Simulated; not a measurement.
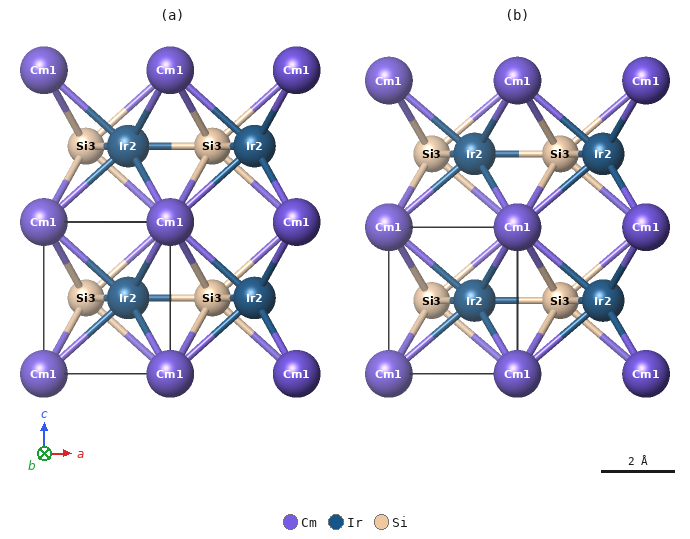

The structure of solid CmSiIr (built on the BaPtSb type) (coarse preliminary run) before (left) and after (right) a relaxation, at one scale.

A ball-and-stick model of the cell of the calculation, repeated 2 × 1 × 2 with one cell outlined, seen along the b axis.

Case: volume 19.664 Å^3/atom.

Theory: DFT LDA, scalar-relativistic, plane waves, PAW. Set-up: plane-wave cutoff 420 eV; k-point mesh 6 × 6 × 4; occupations gaussian; smearing width 0.05 eV; collinear spin; cell relaxed at fixed volume; force threshold 0.04 eV/Å; at most 40 steps.

**Describe what moved and what it gained.**

No atom moves by more than 0.005 Å relative to the cell. The drawn cell changes at constant volume: a = b 4.030 → 4.101 Å (+1.7 %), c 4.193 → 4.051 Å (−3.4 %). Near-neighbour distances that change, for instance: Ir2–Si3 2.327 → 2.368 Å, Cm1–Si3 3.132 → 3.116 Å, Cm1–Ir2 3.132 → 3.116 Å. The space group stays P-6m2 (No. 187). The energy falls by 9.1 meV per atom in 2 accepted moves (3 points after the start). All forces vanish by symmetry, so only the cell relaxes. The pressure goes from −1.87 to −4.18 GPa. The SCF was repeated once at an unchanged geometry on a basis and grid sized afresh for the cell, which shifted the energy by less than 0.05 meV per atom at most. The run may lie on a higher electronic state than the lowest, so the end point isn't shown to be the ground-state structure.

Limits of the set-up: the k-point mesh is coarse for a cell with partly filled bands.

Time and hardware: the LDA fixed-volume relaxation behind this (3 atoms in its input) took 14 s (wall time) on 4 threads (processor not recorded). The program was a development build.
